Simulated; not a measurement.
# LiW$_{16}$: molecular dynamics (part 1 of 2)

LiW$_{16}$ (defect cell, 17 atoms in the cell), computed with DFT PBE, scalar-relativistic, plane waves, PAW, PAW set soft_1, no spin polarisation.

It belongs to a series of runs on one base structure; here: dynamics from the start. Figures and captions count atoms from 1; the log counts them from 0 in places.

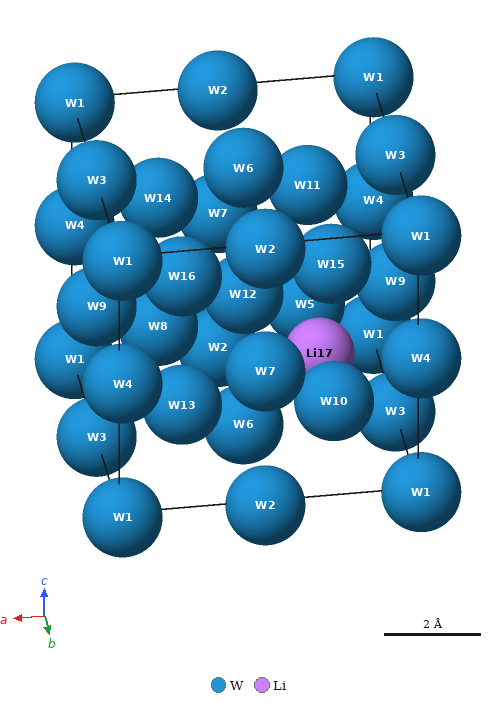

Fig. 1: The starting structure (spheres-only view of the cell of the calculation, seen at an oblique angle; atoms are numbered from 1 in the order of the input). An atom can appear more than once, as a periodic image.

### The input
```yaml
crystal:
  lattice:
    - [6.32, 0.0, 0.0]
    - [0.0, 6.32, 0.0]
    - [0.0, 0.0, 6.32]
  atoms:
    - { symbol: W, position: [-0.01050943, 0.00038407, -0.01814698] }
    - { symbol: W, position: [0.5112446, 0.00038273, -0.01813466] }
    - { symbol: W, position: [-0.00386935, 0.5003928, -0.01151317] }
    - { symbol: W, position: [-0.010505, 0.00039679, 0.50360502] }
    - { symbol: W, position: [0.25035297, 0.19421048, 0.24271938] }
    - { symbol: W, position: [0.50463362, 0.50039469, -0.01152936] }
    - { symbol: W, position: [0.51124592, 0.00039557, 0.50358674] }
    - { symbol: W, position: [0.75036992, 0.25151678, 0.24272242] }
    - { symbol: W, position: [-0.0038647, 0.50038254, 0.49696324] }
    - { symbol: W, position: [0.25035203, 0.80656834, 0.24272931] }
    - { symbol: W, position: [0.2503754, 0.25151529, 0.74273344] }
    - { symbol: W, position: [0.50463322, 0.50038383, 0.49697838] }
    - { symbol: W, position: [0.75037077, 0.74926175, 0.24273434] }
    - { symbol: W, position: [0.75037173, 0.2521554, 0.74273176] }
    - { symbol: W, position: [0.25037443, 0.74926395, 0.74272759] }
    - { symbol: W, position: [0.75037378, 0.7486226, 0.74271654] }
    - { symbol: Li, position: [0.25043188, 0.50039009, 0.24272851] }
basis:
  ecutwfc: 420.0
kpoints:
  mp_grid: { grid: [3, 3, 3] }
hamiltonian:
  xc: pbe
  pseudopotentials: { kind: paw, paw: { folder: soft_1 } }
scf:
  occupations: { method: fermi_dirac, width: 0.15 }
  lower_state_search: "off"
md:
  timestep: 1.5
  n_steps: 140
  ensemble: nve
  temperature: 2400.0
  initial_velocities: maxwell_boltzmann
  seed: 612148
```

Launch command:
```bash
dft run input.yaml --threads 4 --pin off --max-ram 10240MiB --backend cpu --events-out ev --progress --plain --runs-dir out
```

### Output
```
Warning: md: disabling space-group detection — thermal motion breaks the input geometry's symmetry, so no spatial operation reduces the k-mesh or symmetrises the density; time reversal is kept, so that k and −k are solved as one point where they differ and the mesh holds both, and exact exchange and, on two spinor components, a DFT+U term hold to it where the run has them: on two components no moment then forms, and a state that bears one, which a typed moment (crystal.atoms[].spin; refused beside efield: under a hybrid functional) reaches, can lie lower, under hf by electronvolts; crystal.symmetry.detect: false (a key that needs symmetry detection or time reversal refuses this as the deck is read) with time_reversal: false beside it drops time reversal too
band count auto-derived: 140 (N_el = 227.0; filled up to band 114; 137 by the electrons, moments and atoms)
Engine: dft, aarch64-unknown-linux-gnu
Pseudopotentials: kind: paw
Pseudopotential: W, paw, valence charge 14, recommended cutoff 420 eV (normal), [file]
Pseudopotential: Li, paw, valence charge 3, recommended cutoff 420 eV (normal), [file]
Functional definition: PBE
  parameter kappa = 0.804
  parameter beta = 0.06672455060314922
  exchange = pbe_x(kappa = kappa, mu = beta*pi^2/3)
  correlation = pbe_c(beta = beta)
Crystal: 17 atoms, lattice volume = 252.436 Å³
Basis set: ecut = 420 eV, 4945 PW (Γ), exchange–correlation on 90×90×90 points (8 copies of the dense FFT grid, shifted against one another)
Bands: 140, of which v1, the nominal top of the filled ones, is band 114 counted from 1 (113 counted from 0)
Symmetry: 1 space group operations
k-points: 14 of 27 (time reversal used)
Non-local potential: W, projectors of the file, l = 0: 3, l = 1: 2, l = 2: 2, l = 3: 1
Non-local potential: Li, projectors of the file, l = 0: 3, l = 1: 2, l = 2: 1
PAW form: soft (Blöchl's): semilocal exchange-correlation on the pseudo side does not see the compensation charge
PAW one-centre angular grid: W, 590 points (default); XC on 64 Gauss nodes
PAW one-centre angular grid: Li, 110 points (default); XC on 96 Gauss nodes
Initial density: superposition of atomic densities (chi_scale 0.1, normalization cell, long waves kept (reshape's long-wave potential 0.02 eV rms))
Initial wavefunctions: pseudopotential atomic-orbital guess
Functional: x = pbe(κ = 0.804, μ = 0.2195149727645171), c = pbe(β = 0.06672455060314922)
SCF iter   1: F=—  HF=-166379.195055 eV  |F-HF|=—  |Δ(HF+E_count)|=         —  Δρ=7.46e-2  dr2=3.48e1  ethr=3.10e-3  ⟨swp⟩=5.1  Hψ=6915  notcnv=0
preconditioner: auto → Kerker (q_TF=auto, 2.680 Å⁻¹)  [metal: Δε(μ)=0.012 eV  Ē_g=5.686 eV  σ=0.150 eV  W_gap=0.02  n_scr=80 (ndim 8)  ℏωp=23.0 eV  f_vac=0.000  D(μ)=7.60/eV (n_scr^D=56)]
SCF iter   2: F=—  HF=-166374.545337 eV  |F-HF|=—  |Δ(HF+E_count)|=    4.65e0  Δρ=4.42e-2  dr2=1.22e1  ethr=3.10e-3  ⟨swp⟩=2.0  Hψ=3255  notcnv=0
SCF iter   3: F=—  HF=-166372.396283 eV  |F-HF|=—  |Δ(HF+E_count)|=    2.15e0  Δρ=4.94e-3  dr2=1.06e-1  ethr=3.10e-3  ⟨swp⟩=3.1  Hψ=3892  notcnv=0
SCF iter   4: F=—  HF=-166372.381297 eV  |F-HF|=—  |Δ(HF+E_count)|=   1.50e-2  Δρ=1.10e-3  dr2=5.02e-3  ethr=4.67e-5  ⟨swp⟩=2.0  Hψ=3350  notcnv=0
SCF iter   5: F=—  HF=-166372.380643 eV  |F-HF|=—  |Δ(HF+E_count)|=   6.54e-4  Δρ=2.65e-4  dr2=2.96e-4  ethr=2.21e-6  ⟨swp⟩=2.0  Hψ=3335  notcnv=0
SCF iter   6: F=—  HF=-166372.380592 eV  |F-HF|=—  |Δ(HF+E_count)|=   5.05e-5  Δρ=4.43e-5  dr2=5.11e-6  ethr=1.31e-7  ⟨swp⟩=2.0  Hψ=3358  notcnv=0
SCF iter   7: F=—  HF=-166372.380462 eV  |F-HF|=—  |Δ(HF+E_count)|=   1.30e-4  Δρ=8.79e-6  dr2=2.42e-7  ethr=2.25e-9  ⟨swp⟩=2.0  Hψ=3412  notcnv=0
SCF iter   8: F=-166372.380462 eV  HF=-166372.380462 eV  |F-HF|=9.14e-9  |Δ(HF+E_count)|=   3.38e-8  Δρ=1.91e-6  dr2=1.43e-8  ethr=7.49e-12  ⟨swp⟩=4.0  Hψ=5922  notcnv=0
SCF 1 converged in 8 iterations: F = -166372.380462 eV  dr2 = 1.43e-8
  greatest PAW one-centre occupation: 1.002 electrons in one spin orbital (limit 2), on the Li atom at site 16 (counted from 0), in its partial waves of l = 0
md step     0: t =     0.00 fs  T =  2400.0 K  F+E_penalty+E_count = -166372.38046198 eV  E_kin = 4.963584 eV  conserved = -166367.41687802 eV  (8 SCF iters)
Initial density: handed on by an earlier stage of this run
Initial wavefunctions: those handed on with the density
iter 1 solved again at ethr=4.22e-5 eV; its pass at ethr=3.10e-3 eV (dr2=9.59e-2 eV) is discarded
SCF iter   1: F=—  HF=-166372.355452 eV  |F-HF|=—  |Δ(HF+E_count)|=         —  Δρ=3.66e-3  dr2=9.74e-2  ethr=4.22e-5  ⟨swp⟩=1.0  Hψ=7885  notcnv=0
preconditioner: auto → Kerker (q_TF=auto, 2.680 Å⁻¹)  [metal: Δε(μ)=0.004 eV  Ē_g=5.424 eV  σ=0.150 eV  W_gap=0.01  n_scr=80 (ndim 8)  ℏωp=23.0 eV  f_vac=0.000  D(μ)=7.50/eV (n_scr^D=56)]
SCF iter   2: F=—  HF=-166372.347842 eV  |F-HF|=—  |Δ(HF+E_count)|=   7.61e-3  Δρ=1.96e-3  dr2=2.95e-2  ethr=4.22e-5  ⟨swp⟩=1.4  Hψ=1965  notcnv=0
SCF iter   3: F=—  HF=-166372.344487 eV  |F-HF|=—  |Δ(HF+E_count)|=   3.35e-3  Δρ=2.43e-4  dr2=3.65e-4  ethr=1.30e-5  ⟨swp⟩=2.0  Hψ=2443  notcnv=0
SCF iter   4: F=—  HF=-166372.344393 eV  |F-HF|=—  |Δ(HF+E_count)|=   9.45e-5  Δρ=4.31e-5  dr2=1.04e-5  ethr=1.61e-7  ⟨swp⟩=2.0  Hψ=2677  notcnv=0
SCF iter   5: F=—  HF=-166372.344242 eV  |F-HF|=—  |Δ(HF+E_count)|=   1.51e-4  Δρ=9.44e-6  dr2=2.61e-7  ethr=4.57e-9  ⟨swp⟩=2.0  Hψ=2698  notcnv=0
SCF iter   6: F=-166372.344242 eV  HF=-166372.344242 eV  |F-HF|=2.36e-9  |Δ(HF+E_count)|=   4.10e-8  Δρ=1.52e-6  dr2=5.72e-9  ethr=7.49e-12  ⟨swp⟩=4.3  Hψ=6004  notcnv=0
SCF 2 converged in 6 iterations: F = -166372.344242 eV  dr2 = 5.72e-9
md step     1: t =     1.50 fs  T =  2382.8 K  F+E_penalty+E_count = -166372.34424181 eV  E_kin = 4.927915 eV  conserved = -166367.41632665 eV  (6 SCF iters)
[... from here on the SCF iterations and repeated set-up lines of each step are left out, up to the last step ...]
SCF 3 converged in 6 iterations: F = -166372.243980 eV  dr2 = 5.25e-9
md step     2: t =     3.00 fs  T =  2335.0 K  F+E_penalty+E_count = -166372.24397979 eV  E_kin = 4.829100 eV  conserved = -166367.41487979 eV  (6 SCF iters)
md step     3: t =     4.50 fs  T =  2267.3 K  F+E_penalty+E_count = -166372.10219937 eV  E_kin = 4.689229 eV  conserved = -166367.41297004 eV  (6 SCF iters)
md step     4: t =     6.00 fs  T =  2193.9 K  F+E_penalty+E_count = -166371.94847710 eV  E_kin = 4.537242 eV  conserved = -166367.41123492 eV  (6 SCF iters)
md step     5: t =     7.50 fs  T =  2127.2 K  F+E_penalty+E_count = -166371.80961256 eV  E_kin = 4.399337 eV  conserved = -166367.41027552 eV  (5 SCF iters)
md step     6: t =     9.00 fs  T =  2074.4 K  F+E_penalty+E_count = -166371.70053013 eV  E_kin = 4.290173 eV  conserved = -166367.41035701 eV  (4 SCF iters)
md step     7: t =    10.50 fs  T =  2035.1 K  F+E_penalty+E_count = -166371.62020548 eV  E_kin = 4.208918 eV  conserved = -166367.41128768 eV  (4 SCF iters)
md step     8: t =    12.00 fs  T =  2002.6 K  F+E_penalty+E_count = -166371.55434510 eV  E_kin = 4.141762 eV  conserved = -166367.41258302 eV  (4 SCF iters)
md step     9: t =    13.50 fs  T =  1967.4 K  F+E_penalty+E_count = -166371.48255359 eV  E_kin = 4.068796 eV  conserved = -166367.41375789 eV  (4 SCF iters)
md step    10: t =    15.00 fs  T =  1920.2 K  F+E_penalty+E_count = -166371.38584358 eV  E_kin = 3.971334 eV  conserved = -166367.41450987 eV  (6 SCF iters)
md step    11: t =    16.50 fs  T =  1855.3 K  F+E_penalty+E_count = -166371.25168981 eV  E_kin = 3.836970 eV  conserved = -166367.41472015 eV  (3 SCF iters)
md step    12: t =    18.00 fs  T =  1770.6 K  F+E_penalty+E_count = -166371.07626692 eV  E_kin = 3.661886 eV  conserved = -166367.41438048 eV  (3 SCF iters)
md step    13: t =    19.50 fs  T =  1668.7 K  F+E_penalty+E_count = -166370.86476372 eV  E_kin = 3.451215 eV  conserved = -166367.41354914 eV  (4 SCF iters)
md step    14: t =    21.00 fs  T =  1556.0 K  F+E_penalty+E_count = -166370.63041676 eV  E_kin = 3.218054 eV  conserved = -166367.41236250 eV  (4 SCF iters)
md step    15: t =    22.50 fs  T =  1441.4 K  F+E_penalty+E_count = -166370.39211748 eV  E_kin = 2.981042 eV  conserved = -166367.41107559 eV  (3 SCF iters)
md step    16: t =    24.00 fs  T =  1334.6 K  F+E_penalty+E_count = -166370.17019125 eV  E_kin = 2.760146 eV  conserved = -166367.41004553 eV  (3 SCF iters)
md step    17: t =    25.50 fs  T =  1243.2 K  F+E_penalty+E_count = -166369.98075272 eV  E_kin = 2.571138 eV  conserved = -166367.40961509 eV  (3 SCF iters)
md step    18: t =    27.00 fs  T =  1170.4 K  F+E_penalty+E_count = -166369.83047994 eV  E_kin = 2.420539 eV  conserved = -166367.40994104 eV  (3 SCF iters)
md step    19: t =    28.50 fs  T =  1113.7 K  F+E_penalty+E_count = -166369.71429463 eV  E_kin = 2.303400 eV  conserved = -166367.41089460 eV  (4 SCF iters)
md step    20: t =    30.00 fs  T =  1066.2 K  F+E_penalty+E_count = -166369.61729397 eV  E_kin = 2.205164 eV  conserved = -166367.41212952 eV  (6 SCF iters)
md step    21: t =    31.50 fs  T =  1018.7 K  F+E_penalty+E_count = -166369.52003857 eV  E_kin = 2.106796 eV  conserved = -166367.41324208 eV  (3 SCF iters)
md step    22: t =    33.00 fs  T =   962.7 K  F+E_penalty+E_count = -166369.40487613 eV  E_kin = 1.990971 eV  conserved = -166367.41390498 eV  (4 SCF iters)
md step    23: t =    34.50 fs  T =   893.2 K  F+E_penalty+E_count = -166369.26119599 eV  E_kin = 1.847266 eV  conserved = -166367.41393001 eV  (4 SCF iters)
md step    24: t =    36.00 fs  T =   810.0 K  F+E_penalty+E_count = -166369.08856257 eV  E_kin = 1.675287 eV  conserved = -166367.41327567 eV  (4 SCF iters)
md step    25: t =    37.50 fs  T =   718.2 K  F+E_penalty+E_count = -166368.89741009 eV  E_kin = 1.485358 eV  conserved = -166367.41205182 eV  (4 SCF iters)
md step    26: t =    39.00 fs  T =   627.0 K  F+E_penalty+E_count = -166368.70716890 eV  E_kin = 1.296634 eV  conserved = -166367.41053462 eV  (4 SCF iters)
md step    27: t =    40.50 fs  T =   547.7 K  F+E_penalty+E_count = -166368.54178237 eV  E_kin = 1.132643 eV  conserved = -166367.40913902 eV  (4 SCF iters)
md step    28: t =    42.00 fs  T =   490.7 K  F+E_penalty+E_count = -166368.42311370 eV  E_kin = 1.014799 eV  conserved = -166367.40831460 eV  (3 SCF iters)
md step    29: t =    43.50 fs  T =   462.1 K  F+E_penalty+E_count = -166368.36397715 eV  E_kin = 0.955615 eV  conserved = -166367.40836170 eV  (3 SCF iters)
md step    30: t =    45.00 fs  T =   461.5 K  F+E_penalty+E_count = -166368.36362548 eV  E_kin = 0.954365 eV  conserved = -166367.40926081 eV  (6 SCF iters)
md step    31: t =    46.50 fs  T =   482.3 K  F+E_penalty+E_count = -166368.40805548 eV  E_kin = 0.997381 eV  conserved = -166367.41067431 eV  (4 SCF iters)
md step    32: t =    48.00 fs  T =   514.0 K  F+E_penalty+E_count = -166368.47507899 eV  E_kin = 1.062955 eV  conserved = -166367.41212392 eV  (4 SCF iters)
md step    33: t =    49.50 fs  T =   545.6 K  F+E_penalty+E_count = -166368.54160240 eV  E_kin = 1.128401 eV  conserved = -166367.41320143 eV  (3 SCF iters)
md step    34: t =    51.00 fs  T =   568.8 K  F+E_penalty+E_count = -166368.59001442 eV  E_kin = 1.176331 eV  conserved = -166367.41368385 eV  (4 SCF iters)
md step    35: t =    52.50 fs  T =   579.4 K  F+E_penalty+E_count = -166368.61184692 eV  E_kin = 1.198304 eV  conserved = -166367.41354319 eV  (4 SCF iters)
md step    36: t =    54.00 fs  T =   578.0 K  F+E_penalty+E_count = -166368.60838867 eV  E_kin = 1.195483 eV  conserved = -166367.41290543 eV  (4 SCF iters)
md step    37: t =    55.50 fs  T =   569.0 K  F+E_penalty+E_count = -166368.58883543 eV  E_kin = 1.176845 eV  conserved = -166367.41199031 eV  (4 SCF iters)
md step    38: t =    57.00 fs  T =   558.9 K  F+E_penalty+E_count = -166368.56692862 eV  E_kin = 1.155883 eV  conserved = -166367.41104539 eV  (4 SCF iters)
md step    39: t =    58.50 fs  T =   554.5 K  F+E_penalty+E_count = -166368.55711734 eV  E_kin = 1.146832 eV  conserved = -166367.41028548 eV  (3 SCF iters)
md step    40: t =    60.00 fs  T =   561.5 K  F+E_penalty+E_count = -166368.57116733 eV  E_kin = 1.161317 eV  conserved = -166367.40985050 eV  (6 SCF iters)
md step    41: t =    61.50 fs  T =   583.2 K  F+E_penalty+E_count = -166368.61589054 eV  E_kin = 1.206103 eV  conserved = -166367.40978746 eV  (4 SCF iters)
md step    42: t =    63.00 fs  T =   620.0 K  F+E_penalty+E_count = -166368.69232061 eV  E_kin = 1.282264 eV  conserved = -166367.41005636 eV  (3 SCF iters)
md step    43: t =    64.50 fs  T =   670.0 K  F+E_penalty+E_count = -166368.79623719 eV  E_kin = 1.385676 eV  conserved = -166367.41056145 eV  (4 SCF iters)
md step    44: t =    66.00 fs  T =   729.3 K  F+E_penalty+E_count = -166368.91959921 eV  E_kin = 1.508409 eV  conserved = -166367.41119035 eV  (3 SCF iters)
md step    45: t =    67.50 fs  T =   793.2 K  F+E_penalty+E_count = -166369.05229957 eV  E_kin = 1.640457 eV  conserved = -166367.41184296 eV  (3 SCF iters)
md step    46: t =    69.00 fs  T =   856.5 K  F+E_penalty+E_count = -166369.18378130 eV  E_kin = 1.771337 eV  conserved = -166367.41244478 eV  (3 SCF iters)
md step    47: t =    70.50 fs  T =   914.5 K  F+E_penalty+E_count = -166369.30430058 eV  E_kin = 1.891358 eV  conserved = -166367.41294258 eV  (3 SCF iters)
md step    48: t =    72.00 fs  T =   963.5 K  F+E_penalty+E_count = -166369.40587856 eV  E_kin = 1.992587 eV  conserved = -166367.41329115 eV  (4 SCF iters)
md step    49: t =    73.50 fs  T =  1000.7 K  F+E_penalty+E_count = -166369.48310477 eV  E_kin = 2.069661 eV  conserved = -166367.41344331 eV  (3 SCF iters)
md step    50: t =    75.00 fs  T =  1025.3 K  F+E_penalty+E_count = -166369.53392965 eV  E_kin = 2.120582 eV  conserved = -166367.41334793 eV  (6 SCF iters)
md step    51: t =    76.50 fs  T =  1038.3 K  F+E_penalty+E_count = -166369.56041464 eV  E_kin = 2.147446 eV  conserved = -166367.41296875 eV  (3 SCF iters)
md step    52: t =    78.00 fs  T =  1042.9 K  F+E_penalty+E_count = -166369.56914100 eV  E_kin = 2.156816 eV  conserved = -166367.41232543 eV  (3 SCF iters)
md step    53: t =    79.50 fs  T =  1044.0 K  F+E_penalty+E_count = -166369.57073470 eV  E_kin = 2.159205 eV  conserved = -166367.41153014 eV  (4 SCF iters)
md step    54: t =    81.00 fs  T =  1047.9 K  F+E_penalty+E_count = -166369.57796880 eV  E_kin = 2.167172 eV  conserved = -166367.41079650 eV  (3 SCF iters)
md step    55: t =    82.50 fs  T =  1059.9 K  F+E_penalty+E_count = -166369.60240188 eV  E_kin = 2.192018 eV  conserved = -166367.41038376 eV  (3 SCF iters)
md step    56: t =    84.00 fs  T =  1083.1 K  F+E_penalty+E_count = -166369.65044028 eV  E_kin = 2.239958 eV  conserved = -166367.41048218 eV  (3 SCF iters)
md step    57: t =    85.50 fs  T =  1116.6 K  F+E_penalty+E_count = -166369.72050961 eV  E_kin = 2.309400 eV  conserved = -166367.41110937 eV  (4 SCF iters)
md step    58: t =    87.00 fs  T =  1156.0 K  F+E_penalty+E_count = -166369.80284440 eV  E_kin = 2.390756 eV  conserved = -166367.41208827 eV  (3 SCF iters)
md step    59: t =    88.50 fs  T =  1193.8 K  F+E_penalty+E_count = -166369.88216023 eV  E_kin = 2.469028 eV  conserved = -166367.41313256 eV  (4 SCF iters)
md step    60: t =    90.00 fs  T =  1222.4 K  F+E_penalty+E_count = -166369.94207473 eV  E_kin = 2.528118 eV  conserved = -166367.41395672 eV  (6 SCF iters)
md step    61: t =    91.50 fs  T =  1235.5 K  F+E_penalty+E_count = -166369.96959173 eV  E_kin = 2.555237 eV  conserved = -166367.41435458 eV  (4 SCF iters)
md step    62: t =    93.00 fs  T =  1230.1 K  F+E_penalty+E_count = -166369.95830481 eV  E_kin = 2.544058 eV  conserved = -166367.41424722 eV  (3 SCF iters)
md step    63: t =    94.50 fs  T =  1206.9 K  F+E_penalty+E_count = -166369.90968880 eV  E_kin = 2.496007 eV  conserved = -166367.41368154 eV  (4 SCF iters)
md step    64: t =    96.00 fs  T =  1170.0 K  F+E_penalty+E_count = -166369.83245738 eV  E_kin = 2.419660 eV  conserved = -166367.41279782 eV  (4 SCF iters)
md step    65: t =    97.50 fs  T =  1125.9 K  F+E_penalty+E_count = -166369.74039475 eV  E_kin = 2.328603 eV  conserved = -166367.41179141 eV  (4 SCF iters)
md step    66: t =    99.00 fs  T =  1082.3 K  F+E_penalty+E_count = -166369.64930768 eV  E_kin = 2.238441 eV  conserved = -166367.41086634 eV  (4 SCF iters)
md step    67: t =   100.50 fs  T =  1046.1 K  F+E_penalty+E_count = -166369.57379129 eV  E_kin = 2.163594 eV  conserved = -166367.41019761 eV  (3 SCF iters)
md step    68: t =   102.00 fs  T =  1022.4 K  F+E_penalty+E_count = -166369.52443578 eV  E_kin = 2.114533 eV  conserved = -166367.40990278 eV  (3 SCF iters)
md step    69: t =   103.50 fs  T =  1013.4 K  F+E_penalty+E_count = -166369.50595550 eV  E_kin = 2.095935 eV  conserved = -166367.41002031 eV  (3 SCF iters)
md step    70: t =   105.00 fs  T =  1018.3 K  F+E_penalty+E_count = -166369.51653630 eV  E_kin = 2.106026 eV  conserved = -166367.41051073 eV  (6 SCF iters)
md step    71: t =   106.50 fs  T =  1033.4 K  F+E_penalty+E_count = -166369.54845423 eV  E_kin = 2.137189 eV  conserved = -166367.41126572 eV  (3 SCF iters)
md step    72: t =   108.00 fs  T =  1052.9 K  F+E_penalty+E_count = -166369.58979358 eV  E_kin = 2.177665 eV  conserved = -166367.41212840 eV  (4 SCF iters)
md step    73: t =   109.50 fs  T =  1070.5 K  F+E_penalty+E_count = -166369.62692822 eV  E_kin = 2.214006 eV  conserved = -166367.41292267 eV  (3 SCF iters)
md step    74: t =   111.00 fs  T =  1080.1 K  F+E_penalty+E_count = -166369.64733189 eV  E_kin = 2.233851 eV  conserved = -166367.41348054 eV  (3 SCF iters)
md step    75: t =   112.50 fs  T =  1077.5 K  F+E_penalty+E_count = -166369.64221128 eV  E_kin = 2.228534 eV  conserved = -166367.41367721 eV  (3 SCF iters)
md step    76: t =   114.00 fs  T =  1061.3 K  F+E_penalty+E_count = -166369.60843935 eV  E_kin = 2.194975 eV  conserved = -166367.41346394 eV  (4 SCF iters)
md step    77: t =   115.50 fs  T =  1033.0 K  F+E_penalty+E_count = -166369.54937284 eV  E_kin = 2.136498 eV  conserved = -166367.41287438 eV  (4 SCF iters)
md step    78: t =   117.00 fs  T =   997.2 K  F+E_penalty+E_count = -166369.47436075 eV  E_kin = 2.062345 eV  conserved = -166367.41201526 eV  (4 SCF iters)
md step    79: t =   118.50 fs  T =   960.3 K  F+E_penalty+E_count = -166369.39702083 eV  E_kin = 1.985969 eV  conserved = -166367.41105208 eV  (4 SCF iters)
md step    80: t =   120.00 fs  T =   929.5 K  F+E_penalty+E_count = -166369.33258587 eV  E_kin = 1.922403 eV  conserved = -166367.41018249 eV  (6 SCF iters)
md step    81: t =   121.50 fs  T =   911.5 K  F+E_penalty+E_count = -166369.29478483 eV  E_kin = 1.885190 eV  conserved = -166367.40959527 eV  (3 SCF iters)
md step    82: t =   123.00 fs  T =   910.7 K  F+E_penalty+E_count = -166369.29288390 eV  E_kin = 1.883461 eV  conserved = -166367.40942261 eV  (3 SCF iters)
md step    83: t =   124.50 fs  T =   928.3 K  F+E_penalty+E_count = -166369.32961299 eV  E_kin = 1.919910 eV  conserved = -166367.40970293 eV  (4 SCF iters)
```

The PBE dynamics run behind this (17 atoms in its input) needed 20 min of wall time on 4 threads of Arm Neoverse V2, with a peak memory of 1.6 GiB. The host was shared, and the program was a development build.
